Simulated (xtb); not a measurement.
# CH6AgNO (SMILES C[O][Ag-][NH3+]): GFN1-xTB

Aim: the vertical singlet–triplet gap of CH6AgNO at GFN1-xTB, from 2 runs. 

Program for the calculation: xtb 6.7.1.

15 further runs of the same task are left out: 15 set aside as unsound or not needed.

## Step 1: The structure to begin with

The species is CH6AgNO (10 atoms), meant as a singlet with charge 0. SMILES: `C[O][Ag-][NH3+]`. The shape comes from GFN2-xTB, which is rough for such elements, and wasn't checked as a minimum. This is one conformer, not always the lowest.

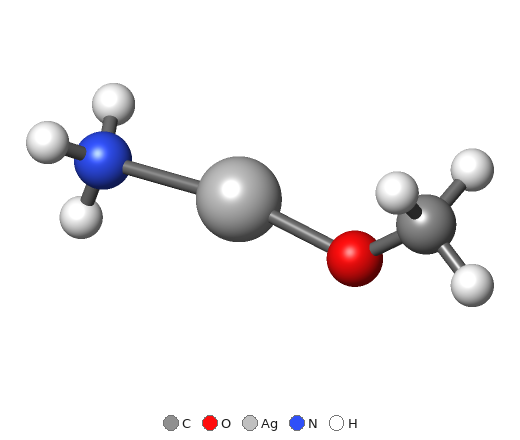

The structure, seen from a chosen angle (carbon grey, oxygen red, silver light grey, nitrogen blue, hydrogen white).

## Step 2: Energy and forces at GFN1-xTB

Contents of detailed.inp:

```
$chrg 0
$spin 0
$end
```

Contents of in.coord:

```
$coord angs
     0.0329300     2.0608000    -1.6023900  C
     0.7057300     1.0678600    -0.9014800  O
     0.1342500    -0.4425400     0.3181800  Ag
    -0.0935500    -2.2176500     1.7313200  N
    -0.6191700     1.6547000    -2.3906200  H
    -0.5801500     2.7027300    -0.9522300  H
     0.7848900     2.7009400    -2.0886400  H
    -0.4478100    -1.9412100     2.6401100  H
    -0.7227000    -2.9230300     1.3646600  H
     0.8055900    -2.6626000     1.8810900  H
$end
```

Command:

```bash
$ xtb in.coord --grad -I detailed.inp --gfn1 --json > xtb.out 2> xtb.err
```

Standard output:

```text
* xtb version 6.7.1
[...]
[WARNING] Please study the warnings concerning your input carefully
-1- prog_main_parseArguments: The use of '--gfn1' is discouraged, please use '--gfn 1' next time
########################################################################
[...]
          :  # basis functions                  34          :
[...]
          :  # electrons                        32          :
[...]
          :  Hamiltonian                  GFN1-xTB          :
[...]
          :  net charge                          0          :
          :  unpaired electrons                  0          :
[...]
   *** convergence criteria satisfied after 11 iterations ***
[...]
         ::                     SUMMARY                     ::
         :::::::::::::::::::::::::::::::::::::::::::::::::::::
         :: total energy             -17.086641257692 Eh    ::
         :: gradient norm              0.016778060394 Eh/a0 ::
         :: HOMO-LUMO gap              4.095822023985 eV    ::
         ::.................................................::
         :: SCC energy               -17.194958178806 Eh    ::
         :: -> electrostatic           0.113067323858 Eh    ::
         :: repulsion energy           0.110675028952 Eh    ::
         :: dispersion energy         -0.002358107838 Eh    ::
         :: halogen bond corr.         0.000000000000 Eh    ::
         :: add. restraining           0.000000000000 Eh    ::
         :: total charge              -0.000000000000 e     ::
         :::::::::::::::::::::::::::::::::::::::::::::::::::::
[...]
        16        2.0000           -0.3547858              -9.6542 (HOMO)
        17                         -0.2042671              -5.5584 (LUMO)
[...]
     #   Z sym  total        # sym  WBO       # sym  WBO       # sym  WBO
 ---------------------------------------------------------------------------
     1   6 C    3.951 --     2 O    0.992     6 H    0.980     5 H    0.979
                             7 H    0.975
     2   8 O    1.924 --     1 C    0.992     3 Ag   0.857
     3  47 Ag   1.201 --     2 O    0.857     4 N    0.281
     4   7 N    3.138 --    10 H    0.951     9 H    0.951     8 H    0.951
                             3 Ag   0.281
     5   1 H    1.017 --     1 C    0.979
     6   1 H    1.017 --     1 C    0.980
     7   1 H    1.025 --     1 C    0.975
     8   1 H    0.960 --     4 N    0.951
     9   1 H    0.960 --     4 N    0.951
    10   1 H    0.960 --     4 N    0.951
 ---------------------------------------------------------------------------
[...]
          | TOTAL ENERGY              -17.086641257692 Eh   |
          | GRADIENT NORM               0.016778060394 Eh/α |
          | HOMO-LUMO GAP               4.095822023985 eV   |
           -------------------------------------------------
[...]
```

Standard error:

```text
normal termination of xtb
```

Wall time 0.064 s (1 thread of Intel Xeon Platinum 8175M at 2.50GHz (Skylake/Cascade Lake), shared host).

## Step 3: The triplet, same level

Contents of detailed.inp:

```
$chrg 0
$spin 2
$end
```

Contents of mol.xyz:

```xyz
10

C      0.03293000     2.06080000    -1.60239000
O      0.70573000     1.06786000    -0.90148000
Ag     0.13425000    -0.44254000     0.31818000
N     -0.09355000    -2.21765000     1.73132000
H     -0.61917000     1.65470000    -2.39062000
H     -0.58015000     2.70273000    -0.95223000
H      0.78489000     2.70094000    -2.08864000
H     -0.44781000    -1.94121000     2.64011000
H     -0.72270000    -2.92303000     1.36466000
H      0.80559000    -2.66260000     1.88109000
```

Command:

```bash
$ xtb -I detailed.inp --gfn1 --json --grad --parallel 1 -- mol.xyz | tee xtb.out
```

Standard output, shortened:

```text
* xtb version 6.7.1
[...]
[WARNING] Please study the warnings concerning your input carefully
-1- prog_main_parseArguments: The use of '--gfn1' is discouraged, please use '--gfn 1' next time
########################################################################
[...]
          :  # basis functions                  34          :
[...]
          :  # electrons                        32          :
[...]
          :  Hamiltonian                  GFN1-xTB          :
[...]
          :  net charge                          0          :
          :  unpaired electrons                  2          :
[...]
   *** convergence criteria satisfied after 13 iterations ***
[...]
         ::                     SUMMARY                     ::
         :::::::::::::::::::::::::::::::::::::::::::::::::::::
         :: total energy             -16.929057627353 Eh    ::
         :: gradient norm              0.092957826744 Eh/a0 ::
         :: HOMO-LUMO gap              0.824175105409 eV    ::
         ::.................................................::
         :: SCC energy               -17.037374548467 Eh    ::
         :: -> electrostatic           0.095738053625 Eh    ::
         :: repulsion energy           0.110675028952 Eh    ::
         :: dispersion energy         -0.002358107838 Eh    ::
         :: halogen bond corr.         0.000000000000 Eh    ::
         :: add. restraining           0.000000000000 Eh    ::
         :: total charge              -0.000000000489 e     ::
         :::::::::::::::::::::::::::::::::::::::::::::::::::::
[...]
        17        1.0000           -0.1952115              -5.3120 (HOMO)
        18        0.0000           -0.1649236              -4.4878 (LUMO)
[...]
          | TOTAL ENERGY              -16.929057627353 Eh   |
          | GRADIENT NORM               0.092957826744 Eh/α |
          | HOMO-LUMO GAP               0.824175105409 eV   |
           -------------------------------------------------
[...]
```

Standard error:

```text
normal termination of xtb
```

It took 0.089 s on 1 thread of Intel Xeon Platinum 8175M at 2.50GHz (Skylake/Cascade Lake), shared host.

## Step 4: What came out

Level: GFN1-xTB.

| quantity | value |
| --- | --- |
| singlet: total energy | -17.08664 Eh |
| singlet: dipole moment | 8.51 D |
| singlet: HOMO energy | -9.65 eV |
| singlet: LUMO energy | -5.56 eV |
| singlet: HOMO–LUMO gap | 4.10 eV |
| singlet: dispersion energy | -6.19 kJ/mol |
| singlet: largest force on an atom | 0.433 eV/Å |
| triplet: total energy | -16.92906 Eh |
| triplet: dipole moment | 5.14 D |
| triplet: HOMO energy (partly filled) | -5.31 eV |
| triplet: LUMO energy | -4.49 eV |
| triplet: dispersion energy | -6.19 kJ/mol |
| triplet: largest force on an atom | 3.777 eV/Å |
| vertical energy of the triplet above the singlet | 4.288 eV |

What this shows: The method runs without spin polarisation, so open shells lack the exchange term that lowers high spin: such gaps come out too high and can have the wrong sign. The largest force (singlet) is 0.43 eV/Å: the shape isn't a stationary point for this species at this level. At this shape the triplet lies 4.29 eV (414 kJ/mol) above the singlet. Mulliken charges (singlet) run from -0.64 on O2 to +0.33 on Ag3. Mulliken charges (triplet) run from -0.60 on O2 to +0.35 on Ag3.
